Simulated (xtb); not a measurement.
Frequency calculation, with input and output: C4H9N (charge +1) (part 1 of 2)

The run: frequency calculation of C4H9N, charge +1, multiplicity 2, SMILES C=C[N+](C)C. Method and program: GFN2-xTB (xtb 6.7.1).

The geometry was optimised with GFN2-xTB.

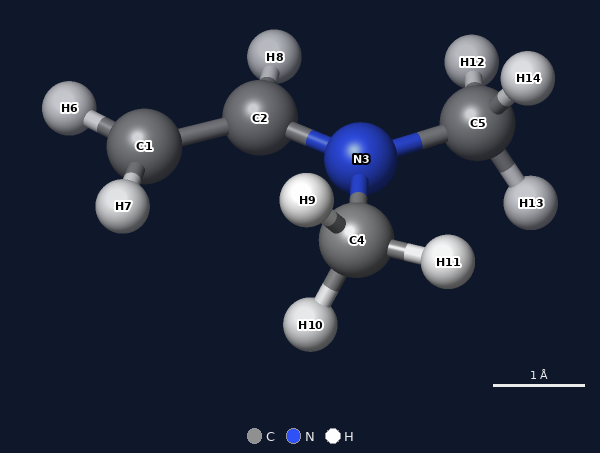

*The input geometry (ball-and-stick view, seen at a tilt; atoms are numbered from 1 in the order of the input).*

### Input file (start.xyz)
```
14

C     -1.59822     1.28470     0.47862
C     -0.82260     0.20381     0.77240
N      0.19937    -0.24211     0.03428
C      0.59160     0.39774    -1.18335
C      0.94731    -1.38447     0.43423
H     -2.39968     1.56237     1.14102
H     -1.45885     1.89729    -0.39582
H     -1.02796    -0.36066     1.67365
H     -0.23261     0.40928    -1.90216
H      0.87978     1.43740    -1.00306
H      1.43500    -0.12469    -1.62887
H      0.58177    -1.79879     1.37174
H      2.00524    -1.12374     0.54736
H      0.89984    -2.15812    -0.34004
```

### File .CHRG
```
1
```

### File .UHF
```
1
```

### File input.inp
```
$symmetry
   desy=0.1
$end
```

Command:
```bash
xtb start.xyz --input input.inp --hess > run.log
```

### Log
```
* xtb version 6.7.1
   ID    Z sym.   atoms
    1    6 C      1, 2, 4, 5
    2    7 N      3
    3    1 H      6-14

           -------------------------------------------------
          |                Calculation Setup                |
           -------------------------------------------------

          program call               : xtb start.xyz --input input.inp --hess
          coordinate file            : start.xyz
          omp threads                :                     1

           -------------------------------------------------
          |                 G F N 2 - x T B                 |
           -------------------------------------------------

      * Hamiltonian:
        H0-scaling (s, p, d)           1.850000    2.230000    2.230000
        zeta-weighting                 0.500000
      * Dispersion:
        s8                             2.700000
        a1                             0.520000
        a2                             5.000000
        s9                             5.000000
      * Repulsion:
        kExp                           1.500000    1.000000
        rExp                           1.000000
      * Coulomb:
        alpha                          2.000000
        third order                    shell-resolved
        anisotropic                    true
        a3                             3.000000
        a5                             4.000000
        cn-shift                       1.200000
        cn-exp                         4.000000
        max-rad                        5.000000

          ...................................................
          :                      SETUP                      :
          :.................................................:
          :  # basis functions                  29          :
          :  # atomic orbitals                  29          :
          :  # shells                           19          :
          :  # electrons                        29          :
          :  max. iterations                   250          :
          :  Hamiltonian                  GFN2-xTB          :
          :  restarted?                      false          :
          :  GBSA solvation                  false          :
          :  PC potential                    false          :
          :  electronic temp.          300.0000000     K    :
          :  accuracy                    1.0000000          :
          :  -> integral cutoff          0.2500000E+02      :
          :  -> integral neglect         0.1000000E-07      :
          :  -> SCF convergence          0.1000000E-05 Eh   :
          :  -> wf. convergence          0.1000000E-03 e    :
          :  Broyden damping             0.4000000          :
          :  net charge                          1          :
          :  unpaired electrons                  1          :
          ...................................................

 iter      E             dE          RMSdq      gap      omega  full diag
   1    -15.7500631 -0.157501E+02  0.354E+00    4.20       0.0  T
   2    -15.8109867 -0.609236E-01  0.292E+00    4.62       1.0  T
   3    -15.8370885 -0.261018E-01  0.153E+00    4.43       1.0  T
   4    -15.8335313  0.355718E-02  0.848E-01    4.48       1.0  T
   5    -15.8387537 -0.522239E-02  0.928E-02    4.46       1.0  T
   6    -15.8387856 -0.319089E-04  0.511E-02    4.44       1.0  T
   7    -15.8387886 -0.306914E-05  0.284E-02    4.45       1.0  T
   8    -15.8387918 -0.318291E-05  0.289E-03    4.45       9.3  T
   9    -15.8387920 -0.132445E-06  0.947E-04    4.45      28.2  T
  10    -15.8387920 -0.989330E-09  0.337E-04    4.45      79.3  T

   *** convergence criteria satisfied after 10 iterations ***

         #    Occupation            Energy/Eh            Energy/eV
      -------------------------------------------------------------
         1        2.0000           -0.8835778             -24.0434
       ...           ...                  ...                  ...
         9        2.0000           -0.6842068             -18.6182
        10        2.0000           -0.6730384             -18.3143
        11        2.0000           -0.6675992             -18.1663
        12        2.0000           -0.6589627             -17.9313
        13        2.0000           -0.6499996             -17.6874
        14        2.0000           -0.6461708             -17.5832
        15        1.0000           -0.5700104             -15.5108 (HOMO)
        16                         -0.4065802             -11.0636 (LUMO)
        17                         -0.1886961              -5.1347
        18                         -0.1071868              -2.9167
        19                         -0.0603686              -1.6427
        20                         -0.0467235              -1.2714
       ...                                ...                  ...
        29                          0.3320757               9.0362
      -------------------------------------------------------------
                  HL-Gap            0.1634303 Eh            4.4472 eV
             Fermi-level           -0.5481929 Eh          -14.9171 eV

 SCC (total)                   0 d,  0 h,  0 min,  0.009 sec
 SCC setup                      ...        0 min,  0.000 sec (  1.241%)
 Dispersion                     ...        0 min,  0.000 sec (  0.952%)
 classical contributions        ...        0 min,  0.000 sec (  0.286%)
 integral evaluation            ...        0 min,  0.001 sec ( 14.939%)
 iterations                     ...        0 min,  0.004 sec ( 45.904%)
 molecular gradient             ...        0 min,  0.003 sec ( 34.073%)
 printout                       ...        0 min,  0.000 sec (  2.459%)

         :::::::::::::::::::::::::::::::::::::::::::::::::::::
         ::                     SUMMARY                     ::
         :::::::::::::::::::::::::::::::::::::::::::::::::::::
         :: total energy             -15.590949240764 Eh    ::
         :: gradient norm              0.000054583993 Eh/a0 ::
         :: HOMO-LUMO gap              4.447164408708 eV    ::
         ::.................................................::
         :: SCC energy               -15.838780769982 Eh    ::
         :: -> isotropic ES            0.092111734548 Eh    ::
         :: -> anisotropic ES         -0.015093720166 Eh    ::
         :: -> anisotropic XC          0.015381874378 Eh    ::
         :: -> dispersion             -0.006125773841 Eh    ::
         :: repulsion energy           0.247831529218 Eh    ::
         :: add. restraining           0.000000000000 Eh    ::
         :: total charge               1.000000000000 e     ::
         :::::::::::::::::::::::::::::::::::::::::::::::::::::

           -------------------------------------------------
          |                Numerical Hessian                |
           -------------------------------------------------
step length          :   0.00500
SCC accuracy         :   0.30000
Hessian scale factor :   1.00000
frozen atoms in %    :   0.00000    0
RMS gradient         :   0.00005
estimated CPU  time      0.01 min

writing file <hessian>.

 projected vibrational frequencies (cm⁻¹)
eigval :       -0.00    -0.00    -0.00    -0.00     0.00     0.00
eigval :       90.30   148.29   180.37   305.01   333.11   432.95
eigval :      548.13   548.77   836.82   872.02   910.37   996.47
eigval :     1026.33  1036.21  1071.14  1090.91  1230.33  1299.58
eigval :     1330.05  1362.53  1388.18  1397.01  1412.31  1413.06
eigval :     1445.53  1445.94  1495.15  2942.10  2966.36  2970.82
eigval :     2988.24  3053.60  3063.84  3065.54  3116.36  3153.48
           -------------------------------------------------
          |                Property Printout                |
           -------------------------------------------------

    * Orbital Energies and Occupations

         #    Occupation            Energy/Eh            Energy/eV
      -------------------------------------------------------------
         1        2.0000           -0.8835756             -24.0433
       ...           ...                  ...                  ...
         3        2.0000           -0.8387266             -22.8229
         4        2.0000           -0.7992561             -21.7489
         5        2.0000           -0.7551069             -20.5475
         6        2.0000           -0.7543366             -20.5265
         7        2.0000           -0.7406305             -20.1536
         8        2.0000           -0.7233218             -19.6826
         9        2.0000           -0.6842082             -18.6183
        10        2.0000           -0.6730365             -18.3143
        11        2.0000           -0.6675994             -18.1663
        12        2.0000           -0.6589609             -17.9312
        13        2.0000           -0.6500003             -17.6874
        14        2.0000           -0.6461744             -17.5833
        15        1.0000           -0.5700119             -15.5108 (HOMO)
        16                         -0.4065828             -11.0637 (LUMO)
        17                         -0.1886938              -5.1346
        18                         -0.1071858              -2.9167
        19                         -0.0603702              -1.6428
        20                         -0.0467225              -1.2714
        21                         -0.0307376              -0.8364
        22                         -0.0043447              -0.1182
        23                          0.0102465               0.2788
        24                          0.0285709               0.7775
        25                          0.0315849               0.8595
        26                          0.0576563               1.5689
       ...                                ...                  ...
        29                          0.3320732               9.0362
      -------------------------------------------------------------
                  HL-Gap            0.1634292 Eh            4.4471 eV
             Fermi-level           -0.5481953 Eh          -14.9172 eV

     #   Z          covCN         q      C6AA      α(0)
     1   6 C        2.839    -0.051    29.257     8.864
     2   6 C        2.845     0.033    27.255     8.556
     3   7 N        2.733     0.109    19.372     6.537
     4   6 C        3.704    -0.100    22.564     6.791
     5   6 C        3.708    -0.097    22.495     6.779
     6   1 H        0.926     0.129     1.542     1.942
     7   1 H        0.926     0.116     1.645     2.005
     8   1 H        0.925     0.114     1.664     2.017
     9   1 H        0.924     0.126     1.565     1.956
    10   1 H        0.924     0.126     1.563     1.955
    11   1 H        0.925     0.115     1.658     2.014
    12   1 H        0.925     0.112     1.682     2.028
    13   1 H        0.924     0.134     1.507     1.920
    14   1 H        0.924     0.134     1.506     1.919

 Mol. C6AA /au·bohr⁶  :       1283.474139
 Mol. C8AA /au·bohr⁸  :      28265.064045
 Mol. α(0) /au        :         55.283831

Wiberg/Mayer (AO) data.
largest (>0.10) Wiberg bond orders for each atom

 ---------------------------------------------------------------------------
     #   Z sym  total        # sym  WBO       # sym  WBO       # sym  WBO
```

Run time: the xtb run behind this (14 atoms in its input) took 0.64 s on one thread of Intel Xeon at 2.7 GHz. The host was shared, so the time is rough.
